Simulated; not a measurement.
**CH3BCl (charge +1): molecular dynamics**

Purpose: to follow the molecule's vibrations and see whether its bonds hold. The start is relaxed first. Runs: 250 steps of 0.5 fs under a Nosé-Hoover thermostat at 300 K; 250 steps of 0.25 fs at constant energy, with velocities drawn for 1000 K. SMILES of the start: B[CH+]Cl.

Method: RKS PBE-D4/def2-SVP.

### 1 Starting point

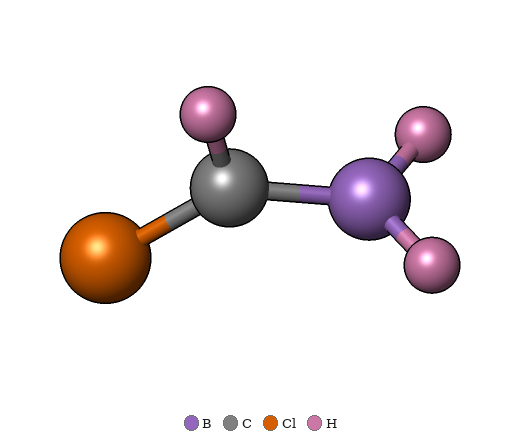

The starting structure, seen from a free direction (boron purple, carbon grey, chlorine orange, hydrogen pink).

As a file:

```xyz
6

B    -0.5533   -0.4098   -0.4005
C     0.4820    0.3575    0.3508
Cl    2.0453    0.1211    0.7060
H    -1.2811   -1.1490    0.1392
H    -0.7533   -0.2204   -1.5370
H     0.0603    1.3006    0.7415
```

### 2 Relaxing the start

Contents of input.yaml:

```yaml
crystal:
  periodic: [false, false, false]
  atoms:
    - { symbol: B, position_ang: [-0.55326, -0.40975, -0.40047] }
    - { symbol: C, position_ang: [0.48201, 0.35755, 0.35075] }
    - { symbol: Cl, position_ang: [2.04531, 0.12106, 0.70605] }
    - { symbol: H, position_ang: [-1.28105, -1.14899, 0.13918] }
    - { symbol: H, position_ang: [-0.75329, -0.22042, -1.53698] }
    - { symbol: H, position_ang: [0.06027, 1.30055, 0.74147] }
total_charge: 1
basis:
  gaussian: { orbitals: def2-SVP }
hamiltonian:
  xc: pbe
  dispersion: d4
relax:
  f_tol: 0.02
  max_steps: 40
scf:
  lower_state_search: "off"
```

Command:

```
> dft run input.yaml --threads 1 --pin off --max-ram 2048MiB --backend cpu --events-out ev --progress --plain --runs-dir out
```

The log of the run (excerpt; [...] marks lines left out):

```text
Warning: RAYON_NUM_THREADS=1 ignored (pool sized by the plan → 1); use --threads N
[...]
Functional definition: PBE
[...]
681 factors; their error is unknown
[...]
mean field -14261.07373597 eV, -524.0847932939 hartree, gradient 4.8e-6 eV, S^2 0.000000; 0 other end points of the search recorded, 0 dependent functions left out
[...]
reference -14261.07376359 eV, -524.0847943090 hartree; 15, 15 occupied and 46, 46 virtual orbitals, 681 factors
relax step   1: F+E_penalty+E_count = -14261.14454595 eV  Δ(F+E_penalty+E_count) = +0.000e0 eV  max|allowed force component| = 1.265e0 eV/Å  Δτ_max = 0.0000 Å  (15 SCF iters, accepted)
[...]
relax step   7: F+E_penalty+E_count = -14261.27222754 eV  Δ(F+E_penalty+E_count) = +4.568e-4 eV  max|allowed force component| = 4.969e-2 eV/Å  Δτ_max = 0.0315 Å  (20 SCF iters, rejected (line search))
[...]
relax step   8: F+E_penalty+E_count = -14261.27344803 eV  Δ(F+E_penalty+E_count) = -7.637e-4 eV  max|allowed force component| = 1.531e-2 eV/Å  Δτ_max = 0.0158 Å  (20 SCF iters, accepted)
Total energy: -14261.27347560 eV, -524.0921335899 hartree
Atom 0 at    -0.566898    -0.412206    -0.407045 Å, force     0.005690    -0.015306    -0.005684 eV/Å
Atom 1 at     0.418418     0.447742     0.379656 Å, force    -0.014969     0.010723     0.002897 eV/Å
Atom 2 at     1.983242     0.026281     0.633262 Å, force     0.010555    -0.003114     0.004023 eV/Å
Atom 3 at    -1.252488    -1.235385     0.178061 Å, force    -0.000689     0.002055    -0.005021 eV/Å
Atom 4 at    -0.688957    -0.248336    -1.610331 Å, force    -0.007578     0.001397     0.003220 eV/Å
Atom 5 at     0.106673     1.421904     0.826398 Å, force     0.006991     0.004245     0.000565 eV/Å
Dipole moment:    -0.575792     0.106519    -0.120130 e Å
Checks for a lower state left out: stability, starts, cluster_reference, orbital_swaps, neighbouring_geometries, increment
```

Run time: 6 s. Hardware: 1 thread of Intel Xeon Platinum 8488C (Sapphire Rapids), shared host; peak memory 0.13 GiB.

Step by step:

| step | energy from step 1 (eV) | largest force component (eV/Å) |
| --- | --- | --- |
| 1 | 0.0000 | 1.2646 |
| 2 | -0.0867 | 0.3611 |
| 3 | -0.1015 | 0.5543 |
| 4 | -0.1027 | 0.4956 |
| 5 | -0.1178 | 0.3337 |
| 6 | -0.1281 | 0.0837 |
| 7x | -0.1277 | 0.0497 |
| 8 | -0.1289 | 0.0153 |

Step 1 is the start. 1 step was tried and not accepted (marked x).

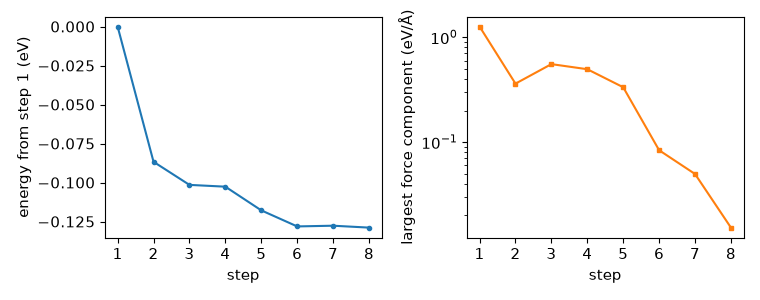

How energy and force went from step to step.

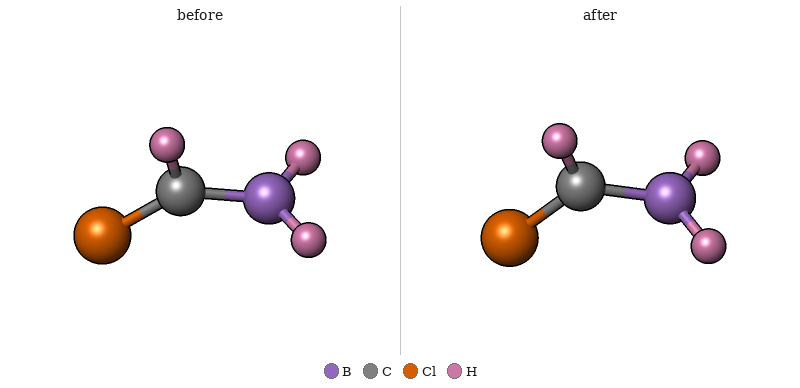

The structure before (left) and after (right), drawn at the same scale.

After: Bond lengths: B1–C2 1.526 Å, C2–Cl3 1.640 Å, B1–H4 1.221 Å, B1–H5 1.221 Å, C2–H6 1.116 Å. Angles: B1–C2–Cl3 123.4°, B1–C2–H6 121.2°, Cl3–C2–H6 115.4°, C2–B1–H4 119.7°, C2–B1–H5 119.8°, H4–B1–H5 120.5°.

### 3 Run 1

250 steps of 0.5 fs under a Nosé-Hoover thermostat at 300 K, from the relaxed start.

Contents of input.yaml:

```yaml
crystal:
  periodic: [false, false, false]
  atoms:
    - { symbol: B, position_ang: [-0.566898, -0.412206, -0.407045] }
    - { symbol: C, position_ang: [0.418418, 0.447742, 0.379656] }
    - { symbol: Cl, position_ang: [1.983242, 0.026281, 0.633262] }
    - { symbol: H, position_ang: [-1.252488, -1.235385, 0.178061] }
    - { symbol: H, position_ang: [-0.688957, -0.248336, -1.610331] }
    - { symbol: H, position_ang: [0.106673, 1.421904, 0.826398] }
total_charge: 1
basis:
  gaussian: { orbitals: def2-SVP }
hamiltonian:
  xc: pbe
  dispersion: d4
md:
  timestep: 0.5
  n_steps: 250
  ensemble: nvt_nose_hoover
  temperature: 300.0
  initial_velocities: maxwell_boltzmann
  seed: 131824
scf:
  lower_state_search: "off"
```

Command:

```
> dft run input.yaml --threads 1 --pin off --max-ram 2048MiB --backend cpu --events-out ev --progress --plain --runs-dir out
```

The log of the run (excerpt; [...] marks lines left out):

```text
Warning: RAYON_NUM_THREADS=1 ignored (pool sized by the plan → 1); use --threads N
[...]
[... 1 set-up line as earlier in the session ...]
[...]
681 factors; their error is unknown
[...]
mean field -14261.20222019 eV, -524.0895150020 hartree, gradient 4.3e-6 eV, S^2 0.000000; 0 other end points of the search recorded, 0 dependent functions left out
[...]
reference -14261.20224774 eV, -524.0895160143 hartree; 15, 15 occupied and 46, 46 virtual orbitals, 681 factors
md step     0: t =     0.00 fs  T =   300.0 K  F+E_penalty+E_count = -14261.27344842 eV  E_kin = 0.155112 eV  conserved = -14261.11833642 eV  (15 SCF iters)
[...]
md step    19: t =     9.50 fs  T =   125.9 K  F+E_penalty+E_count = -14261.18266661 eV  E_kin = 0.065116 eV  conserved = -14261.11773998 eV  (21 SCF iters)
[...]
md step    38: t =    19.00 fs  T =   186.9 K  F+E_penalty+E_count = -14261.21375012 eV  E_kin = 0.096637 eV  conserved = -14261.11822665 eV  (21 SCF iters, 3 dispersion substeps)
[...]
md step    57: t =    28.50 fs  T =    88.9 K  F+E_penalty+E_count = -14261.16172143 eV  E_kin = 0.045965 eV  conserved = -14261.11783440 eV  (21 SCF iters, 3 dispersion substeps)
[...]
md step    74: t =    37.00 fs  T =    64.8 K  F+E_penalty+E_count = -14261.14785103 eV  E_kin = 0.033496 eV  conserved = -14261.11792266 eV  (21 SCF iters)
md step    75: t =    37.50 fs  T =    74.2 K  F+E_penalty+E_count = -14261.15275982 eV  E_kin = 0.038359 eV  conserved = -14261.11803786 eV  (21 SCF iters)
```

### 4 More of the same log: dynamics from the start

The log, continued (excerpt; [...] marks lines left out):

```text
md step    76: t =    38.00 fs  T =    83.2 K  F+E_penalty+E_count = -14261.15741992 eV  E_kin = 0.042992 eV  conserved = -14261.11814366 eV  (21 SCF iters)
[...]
md step   100: t =    50.00 fs  T =   140.5 K  F+E_penalty+E_count = -14261.18351046 eV  E_kin = 0.072638 eV  conserved = -14261.11797673 eV  (21 SCF iters, 3 dispersion substeps)
[...]
md step   124: t =    62.00 fs  T =   211.8 K  F+E_penalty+E_count = -14261.21385945 eV  E_kin = 0.109502 eV  conserved = -14261.11782098 eV  (21 SCF iters, 3 dispersion substeps)
[...]
md step   148: t =    74.00 fs  T =   199.4 K  F+E_penalty+E_count = -14261.19693466 eV  E_kin = 0.103118 eV  conserved = -14261.11773172 eV  (21 SCF iters)
[...]
md step   170: t =    85.00 fs  T =   215.4 K  F+E_penalty+E_count = -14261.19342121 eV  E_kin = 0.111375 eV  conserved = -14261.11806398 eV  (21 SCF iters, 3 dispersion substeps)
md step   171: t =    85.50 fs  T =   196.3 K  F+E_penalty+E_count = -14261.18294490 eV  E_kin = 0.101481 eV  conserved = -14261.11794702 eV  (21 SCF iters, 3 dispersion substeps)
```

### 5 The log goes on: dynamics from the start

The log, continued (excerpt; [...] marks lines left out):

```text
md step   172: t =    86.00 fs  T =   177.1 K  F+E_penalty+E_count = -14261.17246917 eV  E_kin = 0.091554 eV  conserved = -14261.11782245 eV  (21 SCF iters, 3 dispersion substeps)
[...]
md step   191: t =    95.50 fs  T =   232.8 K  F+E_penalty+E_count = -14261.19192358 eV  E_kin = 0.120353 eV  conserved = -14261.11803985 eV  (21 SCF iters, 3 dispersion substeps)
[...]
md step   210: t =   105.00 fs  T =   125.2 K  F+E_penalty+E_count = -14261.12853216 eV  E_kin = 0.064725 eV  conserved = -14261.11796399 eV  (21 SCF iters)
[...]
md step   229: t =   114.50 fs  T =   123.7 K  F+E_penalty+E_count = -14261.12011043 eV  E_kin = 0.063979 eV  conserved = -14261.11780033 eV  (21 SCF iters, 3 dispersion substeps)
[...]
md step   250: t =   125.00 fs  T =   136.1 K  F+E_penalty+E_count = -14261.11937152 eV  E_kin = 0.070378 eV  conserved = -14261.11770295 eV  (21 SCF iters, 3 dispersion substeps)
Total energy: -14261.11939901 eV, -524.0864713796 hartree
Atom 0 at    -0.403780    -0.418802    -0.362750 Å, force    -1.111265    -1.297376     0.528905 eV/Å
Atom 1 at     0.360528     0.572097     0.432880 Å, force     1.335899     0.175983     0.566513 eV/Å
Atom 2 at     1.936200    -0.008887     0.596828 Å, force    -0.647388     0.480662     0.122897 eV/Å
Atom 3 at    -1.021521    -1.374297     0.203460 Å, force     0.444942     0.732532    -0.369446 eV/Å
Atom 4 at    -0.336500    -0.412013    -1.550120 Å, force    -0.078352     0.034155    -0.775390 eV/Å
Atom 5 at     0.118155     1.550261     0.912880 Å, force     0.056164    -0.125957    -0.073480 eV/Å
Dipole moment:    -0.574988     0.151616    -0.084255 e Å
Checks for a lower state left out: stability, starts, cluster_reference, orbital_swaps, neighbouring_geometries, increment
```

It took 2.3 min on 1 thread of Intel Xeon Platinum 8488C (Sapphire Rapids), shared host; peak memory 0.1 GiB.

### 6 What the atoms did

One step in 10; energies are changes from step 0:

| time (fs) | T (K) | potential energy change (meV/atom) | conserved energy change (meV/atom) |
| --- | --- | --- | --- |
| 0.0 | 300 | 0.0 | 0.00 |
| 5.0 | 195 | 9.1 | 0.05 |
| 10.0 | 131 | 14.7 | 0.10 |
| 15.0 | 202 | 8.6 | 0.06 |
| 20.0 | 162 | 12.2 | 0.02 |
| 25.0 | 99 | 17.7 | 0.03 |
| 30.0 | 109 | 16.9 | 0.07 |
| 35.0 | 77 | 19.8 | 0.08 |
| 40.0 | 72 | 20.4 | 0.04 |
| 45.0 | 160 | 12.9 | 0.02 |
| 50.0 | 140 | 15.0 | 0.06 |
| 55.0 | 91 | 19.6 | 0.10 |
| 60.0 | 200 | 10.7 | 0.06 |
| 65.0 | 281 | 4.4 | 0.00 |
| 70.0 | 206 | 11.6 | 0.05 |
| 75.0 | 222 | 11.0 | 0.09 |
| 80.0 | 246 | 9.9 | 0.09 |
| 85.0 | 215 | 13.3 | 0.05 |
| 90.0 | 248 | 11.3 | 0.03 |
| 95.0 | 219 | 14.7 | 0.07 |
| 100.0 | 102 | 25.7 | 0.12 |
| 105.0 | 125 | 24.2 | 0.06 |
| 110.0 | 206 | 17.8 | 0.01 |
| 115.0 | 138 | 24.4 | 0.07 |
| 120.0 | 34 | 34.0 | 0.14 |
| 125.0 | 136 | 25.7 | 0.11 |

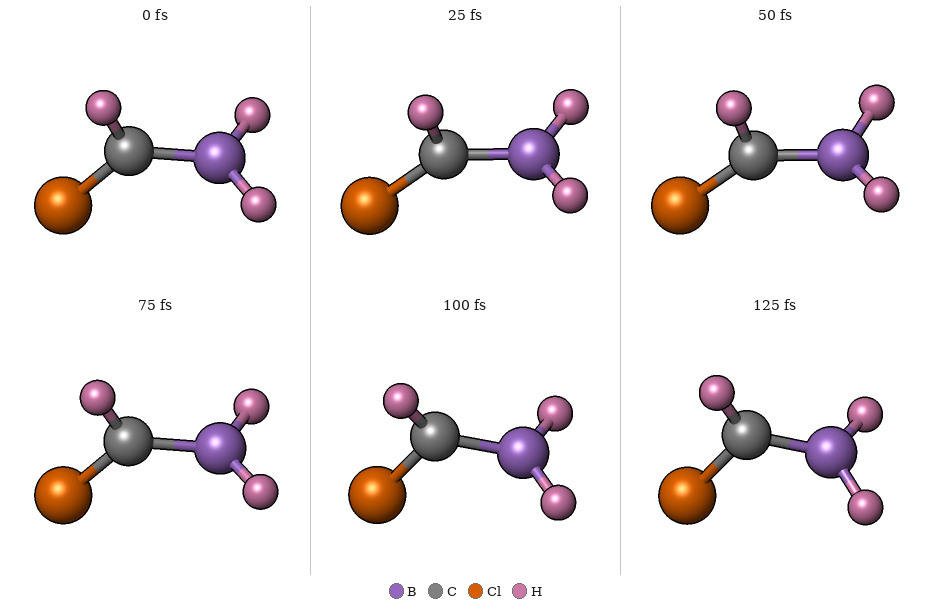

Six frames of the run, seen from a free direction. Sticks join atoms within a bonding distance in each frame.

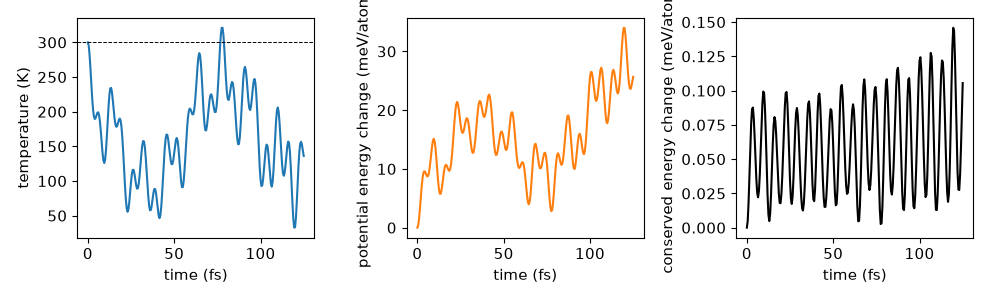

Traces against time; each panel has its own scale. The dashed line is the set temperature.

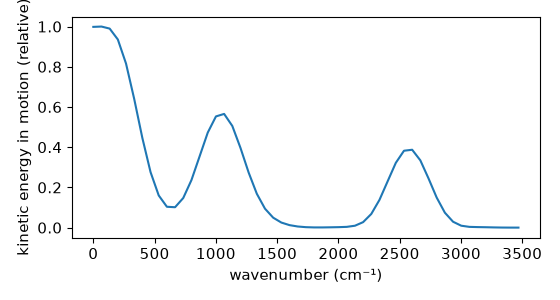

Power spectrum of the mass-weighted velocities; a run of 125 fs resolves no finer than about 530 cm⁻¹.

(Part 1 of 2 ends here.)
